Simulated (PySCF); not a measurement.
# 1,5,5-trimethylcyclopentadiene (C₈H₁₂): a tour of settings, part 2 of 3

PySCF 2.14.0. Atoms count from 0. Earlier steps stand in the parts before.

## 4. Indirect couplings: PBE0/def2-SVPD

What the job is given:

```
{"job": {"kind": "j", "xc": "PBE0", "basis": "def2-SVPD", "scf": {"level_shift": 0.2}}, "charge": 0, "multiplicity": 1}
C      1.771652    -0.422616    -1.128717
C      0.738503     0.409091    -0.458474
C      0.672940     1.746307    -0.391579
C     -0.502940     2.143697     0.358513
C     -1.162238     1.051816     0.754147
C     -0.445935    -0.183696     0.277757
C     -0.001363    -1.043423     1.465031
C     -1.341228    -1.004143    -0.656170
H      2.525833     0.208635    -1.592749
H      1.321128    -1.049542    -1.898676
H      2.261380    -1.080446    -0.410221
H      1.372336     2.443120    -0.820070
H     -0.773019     3.167813     0.548720
H     -2.069878     1.003509     1.327315
H      0.530396    -1.926360     1.117375
H      0.654177    -0.471733     2.118042
H     -0.868379    -1.365601     2.037404
H     -2.236521    -1.324436    -0.127770
H     -0.813536    -1.887310    -1.009700
H     -1.638455    -0.404005    -1.513214
```

Method: PBE0/def2-SVPD indirect spin-spin coupling, non-relativistic, gas phase.

Standard output:

```text
final grid: 154128 points
cycle   1  E = -311.4292776118  dE =  9.868e-01  |g| = 3.015e-01  |ddm| = 1.215e+01
cycle   2  E = -311.4523727826  dE = -2.310e-02  |g| = 1.592e-01  |ddm| = 1.409e+00
cycle   3  E = -311.4588926986  dE = -6.520e-03  |g| = 1.638e-02  |ddm| = 7.309e-01
cycle   4  E = -311.4589943400  dE = -1.016e-04  |g| = 9.798e-03  |ddm| = 1.532e-01
cycle   5  E = -311.4590217255  dE = -2.739e-05  |g| = 1.797e-03  |ddm| = 3.864e-02
cycle   6  E = -311.4590232891  dE = -1.564e-06  |g| = 8.386e-04  |ddm| = 1.433e-02
cycle   7  E = -311.4590235984  dE = -3.093e-07  |g| = 2.863e-04  |ddm| = 5.198e-03
cycle   8  E = -311.4590236465  dE = -4.804e-08  |g| = 9.807e-05  |ddm| = 1.768e-03
cycle   9  E = -311.4590236540  dE = -7.563e-09  |g| = 4.582e-05  |ddm| = 8.169e-04
cycle  10  E = -311.4590236555  dE = -1.486e-09  |g| = 1.490e-05  |ddm| = 3.153e-04
cycle  11  E = -311.4590236558  dE = -2.672e-10  |g| = 6.408e-06  |ddm| = 1.059e-04
level shift removed, Fock matrix diagonalised once more
converged SCF energy = -311.4590236558

Indirect spin-spin couplings (Hz)
  i      j    bonds     total        FC       PSO       DSO        SD
  0 C    1 C    1    102.689   103.746    -1.310     0.253         -
  0 C    2 C    2      1.761     2.069    -0.281    -0.026         -
  0 C    3 C    3     11.237    11.272     0.042    -0.076         -
  0 C    4 C    3      0.390     0.510    -0.049    -0.071         -
  0 C    5 C    2      5.219     5.316    -0.123     0.027         -
  0 C    6 C    3      1.384     1.400    -0.026     0.010         -
  0 C    7 C    3      1.396     1.412    -0.026     0.010         -
  0 C    8 H    1    159.023   157.311     0.993     0.718         -
  0 C    9 H    1    157.323   155.566     1.004     0.752         -
  0 C   10 H    1    157.361   155.605     1.004     0.752         -
  0 C   11 H    3      5.092     5.198    -0.043    -0.063         -
  0 C   13 H    4      1.597     1.734     0.230    -0.367         -
  0 C   14 H    4      0.197     0.118    -0.137     0.217         -
  0 C   18 H    4      0.208     0.128    -0.137     0.217         -
  1 C    2 C    1    175.919   183.793    -8.145     0.272         -
  1 C    3 C    2     -5.477    -5.426    -0.076     0.025         -
  1 C    4 C    2     17.031    17.271    -0.295     0.055         -
  1 C    5 C    1     87.880    89.168    -1.633     0.345         -
  1 C    6 C    2     -1.925    -1.811    -0.170     0.056         -
  1 C    7 C    2     -1.876    -1.762    -0.170     0.056         -
  1 C    8 H    2     -8.306    -7.960    -0.327    -0.019         -
  1 C    9 H    2    -17.354   -17.313    -0.072     0.031         -
  1 C   10 H    2    -17.360   -17.318    -0.073     0.031         -
  1 C   11 H    2     -3.663    -2.024    -1.278    -0.362         -
  1 C   12 H    3     10.131    10.452     0.174    -0.494         -
  1 C   13 H    3      1.964     2.233     0.178    -0.447         -
  1 C   14 H    3      2.649     2.695    -0.185     0.138         -
  1 C   15 H    3      2.658     2.533    -0.107     0.231         -
  1 C   16 H    3      7.886     7.983     0.246    -0.343         -
  1 C   17 H    3      7.888     7.985     0.245    -0.343         -
  1 C   18 H    3      2.635     2.682    -0.185     0.138         -
  1 C   19 H    3      2.657     2.533    -0.107     0.231         -
  2 C    3 C    1    119.076   121.357    -2.532     0.252         -
  2 C    4 C    2     -5.953    -5.949    -0.015     0.011         -
  2 C    5 C    2      9.458     9.707    -0.295     0.045         -
  2 C    6 C    3      1.855     1.816     0.082    -0.043         -
  2 C    7 C    3      1.848     1.809     0.082    -0.044         -
  2 C    8 H    3      5.967     6.240    -0.371     0.098         -
  2 C    9 H    3     11.603    11.751     0.163    -0.311         -
  2 C   10 H    3     11.599    11.748     0.163    -0.312         -
  2 C   11 H    1    206.489   205.424     0.086     0.979         -
  2 C   12 H    2      2.513     3.072    -0.256    -0.303         -
  2 C   13 H    3     13.802    14.083     0.249    -0.530         -
  2 C   14 H    4     -1.008    -0.936     0.212    -0.285         -
  2 C   15 H    4     -0.166    -0.170    -0.019     0.023         -
  2 C   16 H    4      0.717     0.814     0.246    -0.343         -
  2 C   17 H    4      0.710     0.807     0.245    -0.342         -
  2 C   18 H    4     -1.004    -0.931     0.213    -0.285         -
  2 C   19 H    4     -0.167    -0.172    -0.018     0.023         -
  3 C    4 C    1    172.261   180.341    -8.309     0.229         -
  3 C    5 C    2      4.992     5.270    -0.315     0.037         -
  3 C    6 C    3      5.609     5.543     0.111    -0.045         -
  3 C    7 C    3      5.604     5.538     0.111    -0.045         -
  3 C    8 H    4     -0.613    -0.522     0.161    -0.252         -
  3 C    9 H    4     -5.327    -5.205     0.170    -0.292         -
  3 C   10 H    4     -5.315    -5.193     0.171    -0.292         -
  3 C   11 H    2      2.332     2.897    -0.264    -0.301         -
  3 C   12 H    1    209.463   208.564    -0.016     0.915         -
  3 C   13 H    2     -1.874    -0.275    -1.129    -0.471         -
  3 C   14 H    4      1.472     1.570     0.258    -0.356         -
  3 C   15 H    4     -0.188    -0.193    -0.004     0.010         -
  3 C   16 H    4     -0.606    -0.539     0.199    -0.266         -
  3 C   17 H    4     -0.601    -0.533     0.198    -0.266         -
  3 C   18 H    4      1.465     1.563     0.257    -0.356         -
  3 C   19 H    4     -0.188    -0.193    -0.004     0.010         -
  4 C    5 C    1     89.656    90.858    -1.514     0.313         -
  4 C    6 C    2     -4.307    -4.202    -0.148     0.042         -
  4 C    7 C    2     -4.280    -4.173    -0.149     0.042         -
  4 C    9 H    4      5.051     5.140     0.164    -0.253         -
  4 C   10 H    4      5.038     5.127     0.165    -0.254         -
  4 C   11 H    3     10.462    10.770     0.229    -0.537         -
  4 C   12 H    2     -3.651    -2.025    -1.154    -0.472         -
  4 C   13 H    1    208.382   207.527    -0.156     1.011         -
  4 C   14 H    3      8.093     8.215     0.257    -0.379         -
  4 C   15 H    3      2.114     2.024    -0.062     0.152         -
  4 C   16 H    3      3.273     3.302    -0.169     0.140         -
  4 C   17 H    3      3.267     3.296    -0.169     0.140         -
  4 C   18 H    3      8.092     8.215     0.256    -0.379         -
  4 C   19 H    3      2.101     2.011    -0.062     0.152         -
  5 C    6 C    1     70.817    70.791    -0.250     0.277         -
  5 C    7 C    1     70.861    70.835    -0.251     0.276         -
  5 C    8 H    3      7.292     7.405     0.214    -0.327         -
  5 C    9 H    3      1.455     1.455    -0.094     0.094         -
  5 C   10 H    3      1.441     1.441    -0.094     0.094         -
  5 C   11 H    3      9.990    10.209     0.221    -0.440         -
  5 C   12 H    3     11.313    11.532     0.226    -0.445         -
  5 C   13 H    2      5.005     5.250    -0.134    -0.111         -
  5 C   14 H    2     -6.546    -6.632     0.006     0.079         -
  5 C   15 H    2     -6.138    -6.198    -0.022     0.081         -
  5 C   16 H    2     -6.447    -6.524     0.009     0.068         -
  5 C   17 H    2     -6.443    -6.520     0.009     0.068         -
  5 C   18 H    2     -6.541    -6.626     0.006     0.080         -
  5 C   19 H    2     -6.168    -6.228    -0.023     0.082         -
  6 C    7 C    2     -3.338    -3.217    -0.141     0.021         -
  6 C    8 H    4     -0.215    -0.144     0.193    -0.263         -
  6 C    9 H    4      0.300     0.330     0.061    -0.091         -
  6 C   10 H    4      0.794     0.724    -0.178     0.248         -
  6 C   11 H    4     -0.535    -0.441     0.226    -0.321         -
  6 C   12 H    4     -1.413    -1.327     0.228    -0.314         -
  6 C   13 H    3      1.973     1.979     0.019    -0.026         -
  6 C   14 H    1    157.211   155.571     0.843     0.798         -
  6 C   15 H    1    156.834   155.248     0.800     0.787         -
  6 C   16 H    1    159.718   158.085     0.859     0.774         -
  6 C   17 H    3      2.987     2.971    -0.030     0.046         -
  6 C   18 H    3      3.716     3.697    -0.053     0.072         -
  6 C   19 H    3     10.995    11.130     0.287    -0.423         -
  7 C    8 H    4     -0.206    -0.135     0.193    -0.263         -
  7 C    9 H    4      0.819     0.748    -0.178     0.248         -
  7 C   10 H    4      0.302     0.332     0.060    -0.090         -
  7 C   11 H    4     -0.527    -0.432     0.226    -0.321         -
  7 C   12 H    4     -1.409    -1.323     0.228    -0.314         -
  7 C   13 H    3      1.968     1.975     0.019    -0.026         -
  7 C   14 H    3      3.707     3.688    -0.052     0.072         -
  7 C   15 H    3     10.997    11.133     0.287    -0.423         -
  7 C   16 H    3      2.989     2.973    -0.030     0.046         -
  7 C   17 H    1    159.757   158.125     0.858     0.774         -
  7 C   18 H    1    157.292   155.654     0.842     0.797         -
  7 C   19 H    1    156.825   155.239     0.800     0.786         -
  8 H    9 H    2    -14.201   -13.743     1.990    -2.447         -
  8 H   10 H    2    -14.173   -13.714     1.993    -2.452         -
  8 H   12 H    5     -0.272     0.009     0.728    -1.010         -
  8 H   13 H    5      0.167     0.585     0.999    -1.417         -
  8 H   14 H    5     -0.234    -0.015     0.646    -0.866         -
  8 H   15 H    5     -0.152     0.044     0.519    -0.715         -
  8 H   16 H    5     -0.488    -0.112     1.070    -1.446         -
  8 H   17 H    5     -0.488    -0.112     1.071    -1.446         -
  8 H   18 H    5     -0.231    -0.012     0.647    -0.867         -
  8 H   19 H    5     -0.152     0.044     0.519    -0.715         -
  9 H   10 H    2    -18.049   -17.665     1.886    -2.271         -
  9 H   11 H    4     -3.124    -2.798     0.805    -1.130         -
  9 H   12 H    5      0.688     1.062     0.904    -1.278         -
  9 H   13 H    5     -2.208    -1.876     0.891    -1.222         -
  9 H   14 H    5      0.403     0.279    -0.366     0.489         -
  9 H   15 H    5     -0.176     0.094     0.758    -1.028         -
  9 H   16 H    5     -0.441    -0.174     0.777    -1.044         -
  9 H   17 H    5     -0.461    -0.239     0.644    -0.867         -
  9 H   18 H    5      0.691     0.110    -1.734     2.315         -
  9 H   19 H    5      0.248     0.036    -0.624     0.836         -
 10 H   11 H    4     -3.117    -2.791     0.806    -1.133         -
 10 H   12 H    5      0.687     1.061     0.905    -1.279         -
 10 H   13 H    5     -2.204    -1.873     0.891    -1.222         -
 10 H   14 H    5      0.683     0.101    -1.738     2.319         -
 10 H   15 H    5      0.244     0.033    -0.618     0.829         -
 10 H   16 H    5     -0.468    -0.246     0.644    -0.866         -
 10 H   17 H    5     -0.438    -0.171     0.777    -1.044         -
 10 H   18 H    5      0.404     0.279    -0.371     0.497         -
 10 H   19 H    5     -0.174     0.095     0.756    -1.025         -
 11 H   12 H    3      2.480     2.661     0.512    -0.693         -
 11 H   14 H    5     -0.172     0.174     0.873    -1.220         -
 11 H   16 H    5     -0.261     0.157     1.065    -1.483         -
 11 H   17 H    5     -0.258     0.160     1.064    -1.482         -
 11 H   18 H    5     -0.173     0.173     0.873    -1.220         -
 12 H   13 H    3      5.306     5.799     0.502    -0.994         -
 12 H   14 H    5     -0.486    -0.067     1.063    -1.482         -
 12 H   16 H    5     -0.227     0.086     0.794    -1.107         -
 12 H   17 H    5     -0.228     0.085     0.794    -1.106         -
 12 H   18 H    5     -0.483    -0.064     1.062    -1.481         -
 13 H   14 H    4     -0.236     0.175     1.133    -1.544         -
 13 H   15 H    4     -0.169    -0.054     0.330    -0.445         -
 13 H   18 H    4     -0.238     0.173     1.132    -1.543         -
 13 H   19 H    4     -0.169    -0.053     0.332    -0.447         -
 14 H   15 H    2    -13.613   -13.193     1.828    -2.248         -
 14 H   16 H    2    -13.326   -12.913     1.862    -2.275         -
 14 H   17 H    4     -0.320    -0.209     0.312    -0.424         -
 14 H   18 H    4      0.276    -0.150    -1.163     1.589         -
 14 H   19 H    4     -0.382     0.009     1.065    -1.456         -
 15 H   16 H    2    -14.139   -13.711     1.866    -2.294         -
 15 H   17 H    4     -0.455    -0.051     1.093    -1.497         -
 15 H   18 H    4     -0.381     0.010     1.065    -1.456         -
 15 H   19 H    4      2.034     2.502     1.365    -1.833         -
 16 H   17 H    4      0.309    -0.065    -1.009     1.383         -
 16 H   18 H    4     -0.319    -0.209     0.310    -0.421         -
 16 H   19 H    4     -0.453    -0.049     1.093    -1.497         -
 17 H   18 H    2    -13.316   -12.902     1.864    -2.278         -
 17 H   19 H    2    -14.137   -13.709     1.866    -2.294         -
 18 H   19 H    2    -13.601   -13.179     1.829    -2.251         -
```

Run time: 65 s. Hardware: 1 thread of Intel Xeon Platinum 8488C, shared host; peak memory 1 GiB.

The basis is not made for couplings: without tight functions at the nuclei these values are rough.

Beyond four bonds or across contacts, the largest of 1 Hz or more: H9–H13 -2.2 Hz, H10–H13 -2.2 Hz.

A choice of the couplings up to four bonds, sorted by the number of bonds, with means over like pairs; isotopes 13C, 1H:

```tsv
pair	bonds	J (Hz)	Fermi contact (Hz)	dihedral (°)
C3–H12	1	209.5	208.6	–
C4–H13	1	208.4	207.5	–
C2–H11	1	206.5	205.4	–
C1–C2	1	175.9	183.8	–
C3–C4	1	172.3	180.3	–
C6–H14	1	157.9	156.3	–
C0–H8	1	157.9	156.2	–
C2–C3	1	119.1	121.4	–
C0–C1	1	102.7	103.7	–
C1–C4	2	17.0	17.3	–
H8–H9	2	-15.5	-15.0	–
C1–H8	2	-14.3	-14.2	–
H14–H15	2	-13.7	-13.3	–
C2–C5	2	9.5	9.7	–
C5–H14	2	-6.4	-6.5	–
C2–C4	2	-6.0	-5.9	–
C1–C3	2	-5.5	-5.4	–
C0–C5	2	5.2	5.3	–
C2–H13	3	13.8	14.1	180
C5–H12	3	11.3	11.5	180
C0–C3	3	11.2	11.3	180
C4–H11	3	10.5	10.8	180
C1–H12	3	10.1	10.5	180
C5–H11	3	10.0	10.2	-180
C2–H8	3	9.7	9.9	–
C6–H17	3	5.9	5.9	–
C3–C6	3	5.6	5.5	119
C3–H8	4	-3.8	-3.6	–
C4–H9	4	3.4	3.4	–
H9–H11	4	-2.1	-1.9	–
C0–H13	4	1.6	1.7	–
C6–H12	4	-1.4	-1.3	–
```

Means hide unlike values in this fixed geometry: C1–H8 from -17.4 to -8.3 Hz; C2–H8 from 6.0 to 11.6 Hz; C6–H17 from 3.0 to 11.0 Hz. They hold only if the pairs exchange fast.

The spin-dipole term was not solved, so all couplings lack that part.

Joined with the shifts from before (PBE0/pcSseg-1, unscaled), the couplings predict the line list below for 300 MHz.

1H NMR δ 6.53 (m, 1H), 6.49 (m, 1H), 6.20 (quint, J = 2.2 Hz, 1H), 2.02 (t, J = 1.7 Hz, 3H), 1.09 (s, 6H).

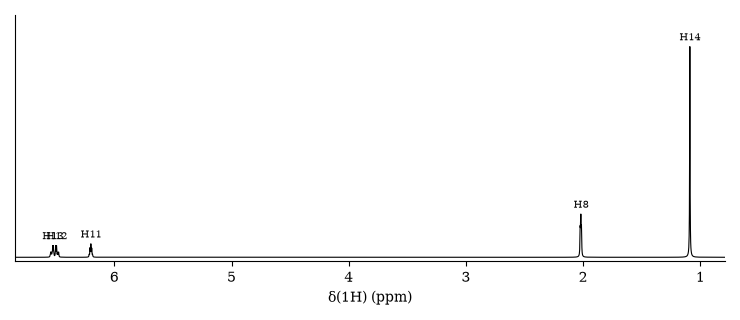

Simulated proton spectrum at 300 MHz, by exact diagonalisation of each spin system; lines 1.2 Hz wide, exchangeable protons uncoupled.

[end of part 2 of 3]
